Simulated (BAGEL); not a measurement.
**PBE0/6-31G(d) (density fitting with qzvpp-jkfit, spherical functions) run of GeNH3ClF (SMILES [NH2][GeH]([F])[Cl])**

What is the energy change on altering one bond length of GeNH3ClF at PBE0/6-31G* (density fitting with qzvpp-jkfit, spherical functions)? 

The calculation is run with BAGEL 1.2.2.

4 further runs of the same task are left out: 2 that didn't finish, 2 set aside as unsound or not needed.

### 1 The molecule

The species is GeNH3ClF (7 atoms), meant as a singlet with charge 0. As SMILES, `[NH2][GeH]([F])[Cl]`. The coordinates come from a PBE0-D4/def2-TZVP relaxation. This is one conformer, not always the lowest.

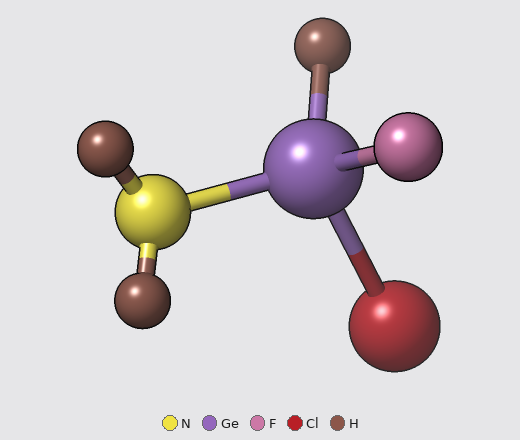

The structure, seen from a chosen angle (nitrogen yellow, germanium purple, fluorine pink, chlorine red, hydrogen brown).

### 2 A single-point energy at PBE0/6-31G(d) (density fitting with qzvpp-jkfit, spherical functions)

Contents of job.json:

```json
{ "bagel" : [

{
  "title" : "molecule",
  "basis" : "6-31gs.json",
  "df_basis" : "qzvpp-jkfit",
  "angstrom" : true,
  "geometry" : [
    { "atom" : "N", "xyz" : [   -0.588700,    1.020200,   -0.150600 ] },
    { "atom" : "Ge", "xyz" : [    0.392900,   -0.492200,   -0.136800 ] },
    { "atom" : "F", "xyz" : [    1.169400,   -0.760300,    1.394300 ] },
    { "atom" : "Cl", "xyz" : [   -0.962200,   -2.118500,   -0.367300 ] },
    { "atom" : "H", "xyz" : [   -1.430800,    0.987400,    0.406400 ] },
    { "atom" : "H", "xyz" : [   -0.080300,    1.872400,    0.039300 ] },
    { "atom" : "H", "xyz" : [    1.499500,   -0.509000,   -1.185400 ] }
  ]
},
{
  "title" : "ks",
  "xc_func" : "pbe0"
},
{
  "title" : "print",
  "file" : "orbitals.molden",
  "orbitals" : true
}

]}
```

The basis set 6-31G* is read from a file made from the Basis Set Exchange's data (not shown).

Command:

```
$ BAGEL_NUM_THREADS=1 BAGEL job.json > job.out
```

Standard output:

```text
* using 1 threads per process

  ===============================================================
  ===============================================================

  *** Geometry ***

  { "atom" : "N", "xyz" : [     -1.112482,      1.927899,     -0.284593 ] },
  { "atom" : "Ge", "xyz" : [      0.742473,     -0.930123,     -0.258515 ] },
  { "atom" : "F", "xyz" : [      2.209846,     -1.436759,      2.634845 ] },
  { "atom" : "Cl", "xyz" : [     -1.818294,     -4.003385,     -0.694096 ] },
  { "atom" : "H", "xyz" : [     -2.703820,      1.865916,      0.767985 ] },
  { "atom" : "H", "xyz" : [     -0.151745,      3.538323,      0.074266 ] },
  { "atom" : "H", "xyz" : [      2.833644,     -0.961871,     -2.240081 ] },

  Number of auxiliary basis functions:      602

  Since a DF basis is specified, we compute 2- and 3-index integrals:
    o Being stored without compression. Storage requirement is 0.034 GB

  Number of basis functions:       84
  Number of electrons      :       68

    * METHOD: MOLECULE                             0.47

  *** Kohn-Sham DFT ***

    * Removing 12476 points whose weight is below 1.00e-10
    * Grid points: 91866

  === Nuclear Repulsion ===
   393.2395146927

       - DIIS with orbital gradients will be used.

  === KS iteration (pbe0 / 6-31gs.json) ===
      0      -2593.64587595          0.12728966           0.58
      1      -2366.99441940          0.23399023           0.46
      2      -2464.98083883          0.17419476           0.47
      3      -2599.29190026          0.21290109           0.47
      4      -2688.05935195          0.08664533           0.45
      5      -2688.13239818          0.07486648           0.46
      6      -2692.37166506          0.02881232           0.45
      7      -2692.06990859          0.04692832           0.46
      8      -2692.65835756          0.01228568           0.49
      9      -2692.80627613          0.00166495           0.46
     10      -2692.80853152          0.00093002           0.45
     11      -2692.80912349          0.00012260           0.44
     12      -2692.80913053          0.00003269           0.45
     13      -2692.80913100          0.00001689           0.45
     14      -2692.80913115          0.00000358           0.46
     15      -2692.80913115          0.00000121           0.46
     16      -2692.80913115          0.00000040           0.47
     17      -2692.80913115          0.00000017           0.46
     18      -2692.80913115          0.00000004           0.45
     19      -2692.80913115          0.00000002           0.45
     20      -2692.80913115          0.00000001           0.45
    * SCF iteration converged.

    * Permanent dipole moment:
           (   -0.068422,    -0.995821,     0.183421) a.u.

    * METHOD: KS                                  10.25

    * METHOD: PRINT                                0.01

  ===============================================================
```

Wall time 11 s (1 thread of Intel Xeon Platinum 8488C (Sapphire Rapids), shared host); peak memory 0.43 GiB.

### 3 The distorted shape

Contents of input.json:

```json
{ "bagel" : [

{
  "title" : "molecule",
  "basis" : "6-31gs.json",
  "df_basis" : "qzvpp-jkfit",
  "angstrom" : true,
  "geometry" : [
    { "atom" : "N", "xyz" : [    1.037391,    2.971725,    0.125995 ] },
    { "atom" : "Ge", "xyz" : [    2.018991,    1.459325,    0.139795 ] },
    { "atom" : "F", "xyz" : [    2.795491,    1.191225,    1.670895 ] },
    { "atom" : "Cl", "xyz" : [   -0.962200,   -2.118500,   -0.367300 ] },
    { "atom" : "H", "xyz" : [    0.195291,    2.938925,    0.682995 ] },
    { "atom" : "H", "xyz" : [    1.545791,    3.823925,    0.315895 ] },
    { "atom" : "H", "xyz" : [    3.125591,    1.442525,   -0.908805 ] }
  ]
},
{ "title" : "ks", "xc_func" : "pbe0" },
{ "title" : "print", "file" : "orbitals.molden", "orbitals" : true }

]}
```

The basis set 6-31G* is read from a file made from the Basis Set Exchange's data (not shown).

Command:

```
$ BAGEL_NUM_THREADS=1 BAGEL input.json > input.out
```

Standard output:

```text
* using 1 threads per process

  ===============================================================
  ===============================================================

  *** Geometry ***

  { "atom" : "N", "xyz" : [      1.960385,      5.615746,      0.238096 ] },
  { "atom" : "Ge", "xyz" : [      3.815340,      2.757725,      0.264174 ] },
  { "atom" : "F", "xyz" : [      5.282712,      2.251089,      3.157534 ] },
  { "atom" : "Cl", "xyz" : [     -1.818294,     -4.003385,     -0.694096 ] },
  { "atom" : "H", "xyz" : [      0.369047,      5.553763,      1.290673 ] },
  { "atom" : "H", "xyz" : [      2.921122,      7.226171,      0.596955 ] },
  { "atom" : "H", "xyz" : [      5.906511,      2.725977,     -1.717393 ] },

  Number of auxiliary basis functions:      602

  Since a DF basis is specified, we compute 2- and 3-index integrals:
    o Being stored without compression. Storage requirement is 0.034 GB

  Number of basis functions:       84
  Number of electrons      :       68

    * METHOD: MOLECULE                             0.43

  *** Kohn-Sham DFT ***

    * Removing 10621 points whose weight is below 1.00e-10
    * Grid points: 93721

  === Nuclear Repulsion ===
   296.6076671493

       - DIIS with orbital gradients will be used.

  === KS iteration (pbe0 / 6-31gs.json) ===
      0      -2583.78435145          0.13084879           0.58
      1      -2314.54946581          0.19567115           0.51
      2      -2381.07686095          0.13444096           0.52
      3      -2542.27961729          0.21830510           0.48
      4      -2650.41592566          0.10124331           0.49
      5      -2621.37345554          0.18032329           0.46
      6      -2679.02793838          0.21366665           0.46
      7      -2681.45291957          0.20097857           0.46
      8      -2640.62443087          0.17162973           0.46
      9      -2669.74068591          0.09049813           0.46
     10      -2580.57858177          0.07582988           0.46
     11      -2664.10120971          0.10899344           0.46
     12      -2668.01637331          0.09246148           0.46
     13      -2669.75901957          0.08619141           0.46
     14      -2671.40221480          0.07411534           0.46
     15      -2670.21373591          0.07974206           0.47
     16      -2552.60190229          0.10178286           0.47
     17      -2674.10967345          0.06034475           0.46
     18      -2682.20932882          0.05557380           0.46
     19      -2683.17536937          0.04727128           0.46
     20      -2691.91019074          0.02863178           0.46
     21      -2683.64062687          0.03739756           0.45
     22      -2692.38772230          0.01347716           0.45
     23      -2692.52692536          0.00586641           0.47
     24      -2692.56242281          0.00503573           0.46
     25      -2692.00751588          0.01044520           0.50
     26      -2692.58280760          0.00389530           0.46
     27      -2692.59549467          0.00357698           0.45
     28      -2692.58322810          0.00418988           0.45
     29      -2692.57549115          0.00413305           0.46
     30      -2692.58037173          0.00409816           0.46
     31      -2692.24238736          0.01263889           0.45
     32      -2692.61150862          0.00368088           0.46
     33      -2692.46152206          0.01056788           0.45
     34      -2692.62389970          0.00212538           0.45
     35      -2692.62932807          0.00074379           0.46
     36      -2692.63005847          0.00024527           0.45
     37      -2692.63013819          0.00006287           0.46
     38      -2692.63014417          0.00002021           0.45
     39      -2692.63014506          0.00000823           0.45
     40      -2692.63014579          0.00000705           0.46
     41      -2692.63014609          0.00000464           0.45
     42      -2692.63014655          0.00000399           0.45
     43      -2692.63014660          0.00000258           0.45
     44      -2692.63014663          0.00000176           0.45
     45      -2692.63014664          0.00000107           0.46
     46      -2692.63014664          0.00000116           0.44
     47      -2692.63014664          0.00000040           0.43
     48      -2692.63014664          0.00000018           0.43
     49      -2692.63014664          0.00000015           0.43
     50      -2692.63014664          0.00000017           0.43
     51      -2692.63014664          0.00000010           0.43
     52      -2692.63014664          0.00000024           0.45
     53      -2692.63014664          0.00000006           0.44
     54      -2692.63014664          0.00000008           0.44
     55      -2692.63014664          0.00000004           0.45
     56      -2692.63014664          0.00000003           0.43
     57      -2692.63014664          0.00000001           0.44
     58      -2692.63014664          0.00000002           0.44
     59      -2692.63014664          0.00000001           0.45
    * SCF iteration converged.

    * Permanent dipole moment:
           (   -1.908136,    -3.314163,    -0.171631) a.u.

    * METHOD: KS                                  28.05

    * METHOD: PRINT                                0.01

  ===============================================================
```

Run time: 29 s. Hardware: 1 thread of Intel Xeon Platinum 8488C (Sapphire Rapids), shared host; peak memory 0.44 GiB.

### 4 Outcome

Level: PBE0/6-31G* (density fitting with qzvpp-jkfit, spherical functions).

```
                                                           quantity           value
                                          first shape: total energy  -2692.80913 Eh
                                         first shape: dipole moment          2.58 D
                                           first shape: HOMO energy        -8.20 eV
                                           first shape: LUMO energy         0.20 eV
                                         first shape: HOMO–LUMO gap         8.40 eV
                                      distorted shape: total energy  -2692.63015 Eh
                                     distorted shape: dipole moment          9.73 D
                                       distorted shape: HOMO energy        -6.90 eV
                                       distorted shape: LUMO energy        -5.68 eV
                                     distorted shape: HOMO–LUMO gap         1.22 eV
energy change with the Ge2–Cl4 bond stretched from 2.129 to 4.685 Å        4.870 eV
```

In words: One bond (distorted shape) is far stretched, which a spin-restricted single reference describes badly; a broken-symmetry solution may lie lower. With the Ge2–Cl4 bond stretched from 2.129 to 4.685 Å the energy rises by 4.87 eV (470 kJ/mol). The first shape isn't relaxed at this level, so the change isn't measured from a minimum. A restricted reference can't describe the breaking bond well at this length.
